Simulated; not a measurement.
## Run report: Si2H4OF2, geometry relaxation

- system: Si2H4OF2
- method: RKS PBE0-D4/def2-SVP

Figures and captions count atoms from 1; the log counts them from 0 in places.

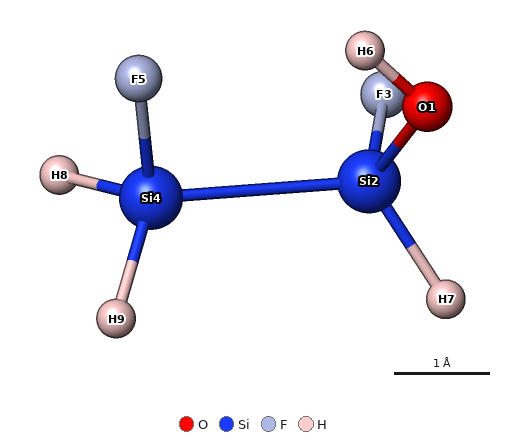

Figure 1. The input geometry (ball-and-stick view, seen at a tilt; atoms are numbered from 1 in the order of the input). Bond lengths as drawn: F–Si 1.64 to 1.66 Å, H–O 0.98 Å, H–Si 1.50 to 1.51 Å, O–Si 1.67 Å and Si–Si 2.36 Å.

Input:
```yaml
crystal:
  periodic: [false, false, false]
  atoms:
    - { symbol: O, position_ang: [0.706003, 1.742151, -0.510779] }
    - { symbol: Si, position_ang: [1.039342, 0.105352, -0.4496] }
    - { symbol: F, position_ang: [1.101517, -0.551862, -1.954167] }
    - { symbol: Si, position_ang: [-0.852881, -0.760452, 0.660912] }
    - { symbol: F, position_ang: [-1.944954, 0.444561, 0.315493] }
    - { symbol: H, position_ang: [-0.253654, 1.926589, -0.543414] }
    - { symbol: H, position_ang: [2.395025, -0.059022, 0.159904] }
    - { symbol: H, position_ang: [-1.40233, -2.061874, 0.147605] }
    - { symbol: H, position_ang: [-0.699667, -0.831643, 2.157046] }
basis:
  gaussian: { orbitals: def2-SVP }
hamiltonian:
  xc: pbe0
  dispersion: d4
output:
  forces: true
relax:
  f_tol: 0.003
  max_steps: 120
```

Machine: 1 thread of Arm Neoverse N1, 98 GiB of memory available, shared host.

Command:
```bash
dft run input.yaml --threads 1 --pin off --max-ram 2560MiB --backend cpu --events-out ev --progress --plain --runs-dir out
```

What the program printed:
```
The last accepted step is kept in [file] (removed where the run ends without a failure and the disk answers)
Engine: dft, aarch64-unknown-linux-gnu
Functional definition: PBE0
  parameter a = 0.25
  parameter kappa = 0.804
  parameter beta = 0.06672455060314922
  exchange = (1 - a)*pbe_x(kappa = kappa, mu = beta*pi^2/3) + a*exact_x
  correlation = pbe_c(beta = beta)
975 factors; integrals over basis functions are off by at most 4.5e-4 eV
mean field evaluation 1: about -23274.7570 eV, gradient 5.7e1 eV
mean field evaluation 2: about -23263.5765 eV, gradient 9.7e1 eV
mean field evaluation 4: about -23280.0928 eV, gradient 5.0e0 eV
mean field evaluation 8: about -23280.1374 eV, gradient 5.9e-2 eV
mean field -23280.13742264 eV, -855.5292704381 hartree, gradient 5.2e-5 eV, S^2 0.000000; 0 other end points of the search recorded, 0 dependent functions left out
the calculation of the forces begins
reference -23280.13744770 eV, -855.5292713590 hartree; 29, 29 occupied and 69, 69 virtual orbitals, 975 factors
relax step   1: F+E_penalty+E_count = -23280.29800218 eV  Δ(F+E_penalty+E_count) = +0.000e0 eV  max|allowed force component| = 5.723e-1 eV/Å  Δτ_max = 0.0000 Å  (25 SCF iters, accepted)
these checks for a lower state are left out or cut short: starts, cluster_reference, orbital_swaps, neighbouring_geometries, increment
975 factors; integrals over basis functions are off by at most 4.4e-4 eV
mean field evaluation 16: about -23280.1491 eV, gradient 7.4e-3 eV
mean field -23280.15536924 eV, -855.5299299636 hartree, gradient 7.3e-6 eV, S^2 0.000000; 0 other end points of the search recorded, 0 dependent functions left out
the calculation of the forces begins
reference -23280.15539427 eV, -855.5299308832 hartree; 29, 29 occupied and 69, 69 virtual orbitals, 975 factors
relax step   2: F+E_penalty+E_count = -23280.31612744 eV  Δ(F+E_penalty+E_count) = -1.813e-2 eV  max|allowed force component| = 3.723e-1 eV/Å  Δτ_max = 0.0292 Å  (28 SCF iters, accepted)
these checks for a lower state are left out or cut short: starts, cluster_reference, orbital_swaps, neighbouring_geometries, increment
975 factors; integrals over basis functions are off by at most 4.5e-4 eV
mean field -23280.16030072 eV, -855.5301111921 hartree, gradient 7.0e-6 eV, S^2 0.000000; 0 other end points of the search recorded, 0 dependent functions left out
the calculation of the forces begins
reference -23280.16032579 eV, -855.5301121132 hartree; 29, 29 occupied and 69, 69 virtual orbitals, 975 factors
relax step   3: F+E_penalty+E_count = -23280.32097121 eV  Δ(F+E_penalty+E_count) = -4.844e-3 eV  max|allowed force component| = 1.461e-1 eV/Å  Δτ_max = 0.0301 Å  (28 SCF iters, accepted)
these checks for a lower state are left out or cut short: starts, cluster_reference, orbital_swaps, neighbouring_geometries, increment
975 factors; integrals over basis functions are off by at most 4.5e-4 eV
mean field evaluation 32: about -23280.1618 eV, gradient 1.5e-5 eV
mean field -23280.16182033 eV, -855.5301670366 hartree, gradient 6.9e-6 eV, S^2 0.000000; 0 other end points of the search recorded, 0 dependent functions left out
the calculation of the forces begins
reference -23280.16184541 eV, -855.5301679582 hartree; 29, 29 occupied and 69, 69 virtual orbitals, 975 factors
relax step   4: F+E_penalty+E_count = -23280.32255350 eV  Δ(F+E_penalty+E_count) = -1.582e-3 eV  max|allowed force component| = 7.836e-2 eV/Å  Δτ_max = 0.0105 Å  (27 SCF iters, accepted)
these checks for a lower state are left out or cut short: starts, cluster_reference, orbital_swaps, neighbouring_geometries, increment
975 factors; integrals over basis functions are off by at most 4.5e-4 eV
mean field -23280.16250734 eV, -855.5301922839 hartree, gradient 6.8e-6 eV, S^2 0.000000; 0 other end points of the search recorded, 0 dependent functions left out
the calculation of the forces begins
reference -23280.16253243 eV, -855.5301932060 hartree; 29, 29 occupied and 69, 69 virtual orbitals, 975 factors
relax step   5: F+E_penalty+E_count = -23280.32322758 eV  Δ(F+E_penalty+E_count) = -6.741e-4 eV  max|allowed force component| = 1.071e-1 eV/Å  Δτ_max = 0.0208 Å  (28 SCF iters, accepted)
these checks for a lower state are left out or cut short: starts, cluster_reference, orbital_swaps, neighbouring_geometries, increment
975 factors; integrals over basis functions are off by at most 4.5e-4 eV
mean field -23280.16312049 eV, -855.5302148168 hartree, gradient 6.8e-6 eV, S^2 0.000000; 0 other end points of the search recorded, 0 dependent functions left out
the calculation of the forces begins
reference -23280.16314561 eV, -855.5302157399 hartree; 29, 29 occupied and 69, 69 virtual orbitals, 975 factors
relax step   6: F+E_penalty+E_count = -23280.32372354 eV  Δ(F+E_penalty+E_count) = -4.960e-4 eV  max|allowed force component| = 2.313e-2 eV/Å  Δτ_max = 0.0174 Å  (29 SCF iters, accepted)
these checks for a lower state are left out or cut short: starts, cluster_reference, orbital_swaps, neighbouring_geometries, increment
975 factors; integrals over basis functions are off by at most 4.5e-4 eV
mean field -23280.16325349 eV, -855.5302197042 hartree, gradient 1.2e-5 eV, S^2 0.000000; 0 other end points of the search recorded, 0 dependent functions left out
the calculation of the forces begins
reference -23280.16327860 eV, -855.5302206273 hartree; 29, 29 occupied and 69, 69 virtual orbitals, 975 factors
relax step   7: F+E_penalty+E_count = -23280.32380812 eV  Δ(F+E_penalty+E_count) = -8.457e-5 eV  max|allowed force component| = 1.137e-2 eV/Å  Δτ_max = 0.0079 Å  (22 SCF iters, accepted)
these checks for a lower state are left out or cut short: starts, cluster_reference, orbital_swaps, neighbouring_geometries, increment
975 factors; integrals over basis functions are off by at most 4.5e-4 eV
mean field -23280.16336244 eV, -855.5302237081 hartree, gradient 1.5e-5 eV, S^2 0.000000; 0 other end points of the search recorded, 0 dependent functions left out
the calculation of the forces begins
reference -23280.16338755 eV, -855.5302246309 hartree; 29, 29 occupied and 69, 69 virtual orbitals, 975 factors
relax step   8: F+E_penalty+E_count = -23280.32385185 eV  Δ(F+E_penalty+E_count) = -4.374e-5 eV  max|allowed force component| = 1.324e-2 eV/Å  Δτ_max = 0.0086 Å  (23 SCF iters, accepted)
these checks for a lower state are left out or cut short: starts, cluster_reference, orbital_swaps, neighbouring_geometries, increment
975 factors; integrals over basis functions are off by at most 4.5e-4 eV
mean field evaluation 64: about -23280.1634 eV, gradient 3.5e-4 eV
mean field -23280.16342016 eV, -855.5302258292 hartree, gradient 1.1e-5 eV, S^2 0.000000; 0 other end points of the search recorded, 0 dependent functions left out
the calculation of the forces begins
reference -23280.16344526 eV, -855.5302267519 hartree; 29, 29 occupied and 69, 69 virtual orbitals, 975 factors
relax step   9: F+E_penalty+E_count = -23280.32387386 eV  Δ(F+E_penalty+E_count) = -2.201e-5 eV  max|allowed force component| = 5.331e-3 eV/Å  Δτ_max = 0.0067 Å  (23 SCF iters, accepted)
these checks for a lower state are left out or cut short: starts, cluster_reference, orbital_swaps, neighbouring_geometries, increment
975 factors; integrals over basis functions are off by at most 4.5e-4 eV
mean field -23280.16342414 eV, -855.5302259756 hartree, gradient 1.4e-5 eV, S^2 0.000000; 0 other end points of the search recorded, 0 dependent functions left out
the calculation of the forces begins
reference -23280.16344925 eV, -855.5302268984 hartree; 29, 29 occupied and 69, 69 virtual orbitals, 975 factors
relax step  10: F+E_penalty+E_count = -23280.32387910 eV  Δ(F+E_penalty+E_count) = -5.234e-6 eV  max|allowed force component| = 3.379e-3 eV/Å  Δτ_max = 0.0039 Å  (22 SCF iters, accepted)
these checks for a lower state are left out or cut short: starts, cluster_reference, orbital_swaps, neighbouring_geometries, increment
975 factors; integrals over basis functions are off by at most 4.5e-4 eV
mean field -23280.16343384 eV, -855.5302263322 hartree, gradient 1.9e-5 eV, S^2 0.000000; 0 other end points of the search recorded, 0 dependent functions left out
the calculation of the forces begins
reference -23280.16345896 eV, -855.5302272551 hartree; 29, 29 occupied and 69, 69 virtual orbitals, 975 factors
relax step  11: F+E_penalty+E_count = -23280.32388037 eV  Δ(F+E_penalty+E_count) = -1.271e-6 eV  max|allowed force component| = 6.640e-4 eV/Å  Δτ_max = 0.0011 Å  (19 SCF iters, accepted)
```

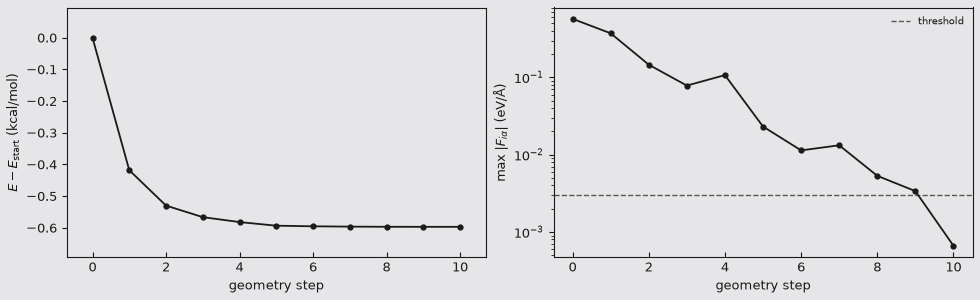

Figure 2. Progress of the relaxation, step by step (the first geometry is step 0 here and step 1 in the log).

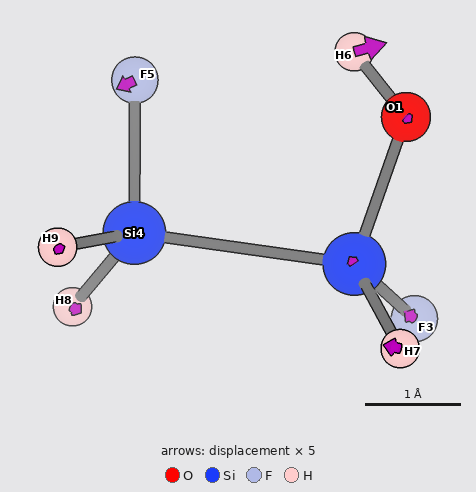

Figure 3. The starting structure with the displacements as pink arrows, magnified 5 times (ball-and-stick view, seen on its broad side). The two geometries are laid on each other by the best rigid fit. After 10 geometry steps the energy has fallen by 0.60 kcal/mol. The largest force component goes from 0.57 to 0.00066 eV/Å. H6 moves most after the best rigid fit: 0.074 Å. Largest moves by element: H 0.074 Å, F 0.045 Å, Si 0.021 Å, O 0.019 Å. Among the contacts that change: O1–Si2 1.672 → 1.652 Å, Si4–F5 1.663 → 1.644 Å, Si2–F3 1.643 → 1.627 Å, O1–H6 0.978 → 0.965 Å. Among the angles that change: Si2–O1–H6 112.4° → 115.1°. (Atoms are counted from 1 in the order of the input.)

```
975 factors; integrals over basis functions are off by at most 4.5e-4 eV
mean field -23280.16343384 eV, -855.5302263322 hartree, gradient 1.9e-5 eV, S^2 0.000000; 1 other end points of the search recorded, 0 dependent functions left out
the calculation of the forces begins
reference -23280.16345896 eV, -855.5302272551 hartree; 29, 29 occupied and 69, 69 virtual orbitals, 975 factors
Total energy: -23280.32390548 eV, -855.5361235561 hartree
Atom 0 at     0.719391     1.736182    -0.522233 Å, force    -0.000664    -0.000093     0.000099 eV/Å
Atom 1 at     1.021375     0.113791    -0.444091 Å, force     0.000466    -0.000065    -0.000334 eV/Å
Atom 2 at     1.083844    -0.544894    -1.930351 Å, force    -0.000188     0.000057     0.000237 eV/Å
Atom 3 at    -0.854770    -0.762100     0.660988 Å, force    -0.000408    -0.000001    -0.000174 eV/Å
Atom 4 at    -1.962383     0.409040     0.337727 Å, force     0.000257    -0.000067     0.000024 eV/Å
Atom 5 at    -0.212957     1.977302    -0.578930 Å, force     0.000395     0.000273    -0.000007 eV/Å
Atom 6 at     2.358074    -0.073585     0.170541 Å, force    -0.000202    -0.000148     0.000148 eV/Å
Atom 7 at    -1.374908    -2.060755     0.146937 Å, force     0.000199    -0.000092     0.000061 eV/Å
Atom 8 at    -0.689265    -0.841180     2.142413 Å, force     0.000145     0.000137    -0.000054 eV/Å
Dipole moment:    -0.057846    -0.163761     0.285301 e Å
```

Trajectory as extended XYZ (Å, eV, eV/Å), 11 frames, from step=1 to step=11:
```
9
Properties=species:S:1:pos:R:3:forces:R:3 step=1 energy=-23280.29800
O     0.7060    1.7422   -0.5108   -0.4953  -0.4807  -0.0254
Si    1.0393    0.1054   -0.4496    0.0281   0.3066  -0.3252
F     1.1015   -0.5519   -1.9542   -0.0246   0.2194   0.5109
Si   -0.8529   -0.7605    0.6609   -0.2745   0.1684  -0.0198
F    -1.9450    0.4446    0.3155    0.3561  -0.3723   0.1080
H    -0.2537    1.9266   -0.5434    0.5723  -0.0644   0.0161
H     2.3950   -0.0590    0.1599   -0.2225  -0.0099  -0.0995
H    -1.4023   -2.0619    0.1476    0.0841   0.2113   0.0755
H    -0.6997   -0.8316    2.1570   -0.0238   0.0216  -0.2407
9
Properties=species:S:1:pos:R:3:forces:R:3 step=2 energy=-23280.31613
O     0.7040    1.7440   -0.5204   -0.1410  -0.3723   0.0124
Si    1.0281    0.1141   -0.4409    0.0565   0.1447  -0.2614
F     1.0837   -0.5569   -1.9316    0.0016   0.1400   0.2516
Si   -0.8449   -0.7685    0.6588   -0.1774   0.2306  -0.0196
F    -1.9213    0.4409    0.3150    0.1309  -0.2098   0.0689
H    -0.2453    1.9357   -0.5506    0.1557   0.0239   0.0028
H     2.3724   -0.0614    0.1659   -0.0399   0.0102  -0.0249
H    -1.3957   -2.0561    0.1427    0.0298   0.0465   0.0152
H    -0.6925   -0.8380    2.1442   -0.0162  -0.0139  -0.0450
9
Properties=species:S:1:pos:R:3:forces:R:3 step=3 energy=-23280.32097
O     0.7009    1.7286   -0.5165    0.0738  -0.0878  -0.0083
Si    1.0315    0.1096   -0.4446    0.0141   0.0418  -0.1069
F     1.0957   -0.5478   -1.9332   -0.0051   0.0220   0.0582
Si   -0.8448   -0.7521    0.6571   -0.1461   0.0529   0.0006
F    -1.9447    0.4320    0.3317    0.0978  -0.0479  -0.0021
H    -0.2428    1.9208   -0.5510   -0.0936   0.0974  -0.0061
H     2.3698   -0.0671    0.1618    0.0456  -0.0075   0.0305
H    -1.3823   -2.0385    0.1411   -0.0137  -0.0650  -0.0234
H    -0.6948   -0.8314    2.1366    0.0273  -0.0058   0.0576
9
Properties=species:S:1:pos:R:3:forces:R:3 step=4 energy=-23280.32255
O     0.7033    1.7316   -0.5199   -0.0097  -0.0784  -0.0033
Si    1.0284    0.1118   -0.4448    0.0372   0.0162  -0.0372
F     1.0928   -0.5474   -1.9313   -0.0050   0.0087   0.0179
Si   -0.8472   -0.7579    0.6596   -0.0504   0.0435  -0.0132
F    -1.9359    0.4324    0.3279    0.0232  -0.0250   0.0073
H    -0.2405    1.9304   -0.5547   -0.0194   0.0695  -0.0027
H     2.3676   -0.0659    0.1636    0.0218  -0.0012   0.0149
H    -1.3858   -2.0455    0.1416   -0.0060  -0.0264  -0.0052
H    -0.6943   -0.8357    2.1409    0.0084  -0.0070   0.0216
9
Properties=species:S:1:pos:R:3:forces:R:3 step=5 energy=-23280.32323
O     0.7032    1.7300   -0.5220    0.1071  -0.0798   0.0045
Si    1.0267    0.1098   -0.4449   -0.0133   0.0528  -0.0527
F     1.0912   -0.5502   -1.9313   -0.0010   0.0136   0.0271
Si   -0.8480   -0.7597    0.6597   -0.0493   0.0425  -0.0164
F    -1.9405    0.4263    0.3280    0.0187  -0.0234   0.0072
H    -0.2341    1.9502   -0.5549   -0.0890   0.0314  -0.0076
H     2.3648   -0.0683    0.1650    0.0292   0.0023   0.0125
H    -1.3815   -2.0497    0.1427   -0.0099  -0.0294  -0.0030
H    -0.6934   -0.8346    2.1407    0.0075  -0.0101   0.0284
9
Properties=species:S:1:pos:R:3:forces:R:3 step=6 energy=-23280.32372
O     0.7100    1.7323   -0.5265    0.0053  -0.0228   0.0073
Si    1.0252    0.1119   -0.4452   -0.0022   0.0231  -0.0076
F     1.0904   -0.5504   -1.9296   -0.0010   0.0003  -0.0020
Si   -0.8514   -0.7618    0.6598   -0.0159   0.0117   0.0016
F    -1.9480    0.4202    0.3331    0.0021  -0.0057   0.0014
H    -0.2260    1.9639   -0.5619    0.0011  -0.0018  -0.0064
H     2.3641   -0.0668    0.1668    0.0006  -0.0008   0.0039
H    -1.3831   -2.0552    0.1447    0.0049   0.0000  -0.0010
H    -0.6927   -0.8403    2.1418    0.0050  -0.0040   0.0027
9
Properties=species:S:1:pos:R:3:forces:R:3 step=7 energy=-23280.32381
O     0.7122    1.7325   -0.5269   -0.0107   0.0089   0.0035
Si    1.0238    0.1123   -0.4454    0.0035   0.0017   0.0081
F     1.0911   -0.5491   -1.9298   -0.0032  -0.0048  -0.0076
Si   -0.8531   -0.7614    0.6605    0.0017   0.0012  -0.0016
F    -1.9523    0.4183    0.3371   -0.0030  -0.0014   0.0010
H    -0.2228    1.9677   -0.5680    0.0114  -0.0051  -0.0041
H     2.3614   -0.0681    0.1693   -0.0017  -0.0012   0.0017
H    -1.3815   -2.0559    0.1441    0.0008   0.0024   0.0014
H    -0.6903   -0.8424    2.1422    0.0012  -0.0016  -0.0023
9
Properties=species:S:1:pos:R:3:forces:R:3 step=8 energy=-23280.32385
O     0.7149    1.7342   -0.5276   -0.0117   0.0132   0.0016
Si    1.0228    0.1134   -0.4450    0.0003  -0.0080   0.0072
F     1.0902   -0.5489   -1.9292   -0.0010  -0.0015  -0.0031
Si   -0.8541   -0.7611    0.6605    0.0005  -0.0025   0.0014
F    -1.9574    0.4156    0.3414    0.0018  -0.0016   0.0003
H    -0.2192    1.9718   -0.5746    0.0120  -0.0041  -0.0024
H     2.3591   -0.0695    0.1723   -0.0027   0.0007  -0.0020
H    -1.3801   -2.0564    0.1435    0.0008   0.0026  -0.0002
H    -0.6878   -0.8452    2.1417   -0.0001   0.0012  -0.0029
9
Properties=species:S:1:pos:R:3:forces:R:3 step=9 energy=-23280.32387
O     0.7176    1.7357   -0.5249    0.0006  -0.0013   0.0013
Si    1.0216    0.1138   -0.4442    0.0053  -0.0001   0.0010
F     1.0869   -0.5468   -1.9294   -0.0022  -0.0009  -0.0029
Si   -0.8544   -0.7620    0.6610   -0.0016   0.0009  -0.0006
F    -1.9601    0.4118    0.3406   -0.0022   0.0016  -0.0008
H    -0.2153    1.9754   -0.5787   -0.0016   0.0009  -0.0006
H     2.3579   -0.0717    0.1717    0.0002   0.0008   0.0012
H    -1.3774   -2.0586    0.1448    0.0007  -0.0011  -0.0001
H    -0.6883   -0.8438    2.1421    0.0009  -0.0007   0.0015
9
Properties=species:S:1:pos:R:3:forces:R:3 step=10 energy=-23280.32388
O     0.7189    1.7360   -0.5226    0.0003   0.0005   0.0001
Si    1.0216    0.1137   -0.4441   -0.0034  -0.0005   0.0013
F     1.0843   -0.5454   -1.9301    0.0007  -0.0001  -0.0011
Si   -0.8548   -0.7620    0.6609    0.0025  -0.0006  -0.0005
F    -1.9620    0.4096    0.3380    0.0000   0.0004   0.0004
H    -0.2137    1.9766   -0.5785    0.0007  -0.0001  -0.0002
H     2.3583   -0.0732    0.1708    0.0000   0.0002  -0.0002
H    -1.3755   -2.0602    0.1464    0.0004   0.0003   0.0010
H    -0.6887   -0.8414    2.1423   -0.0013  -0.0001  -0.0008
9
Properties=species:S:1:pos:R:3:forces:R:3 step=11 energy=-23280.32388
O     0.7194    1.7362   -0.5222   -0.0007  -0.0001   0.0001
Si    1.0214    0.1138   -0.4441    0.0005  -0.0001  -0.0003
F     1.0838   -0.5449   -1.9304   -0.0002   0.0001   0.0002
Si   -0.8548   -0.7621    0.6610   -0.0004   0.0000  -0.0002
F    -1.9624    0.4090    0.3377    0.0003  -0.0001   0.0000
H    -0.2130    1.9773   -0.5789    0.0004   0.0003   0.0000
H     2.3581   -0.0736    0.1705   -0.0002  -0.0001   0.0001
H    -1.3749   -2.0608    0.1469    0.0002  -0.0001   0.0001
H    -0.6893   -0.8412    2.1424    0.0001   0.0001  -0.0001
```

Results in brief:

- outcome: converged
- total energy: −23280.3239 eV
- mean-field energy: −23280.1635 eV
- largest force (length of the vector) at the end: 0.001 eV/Å
- wall time: 83 s
- peak memory: 0.2 GiB
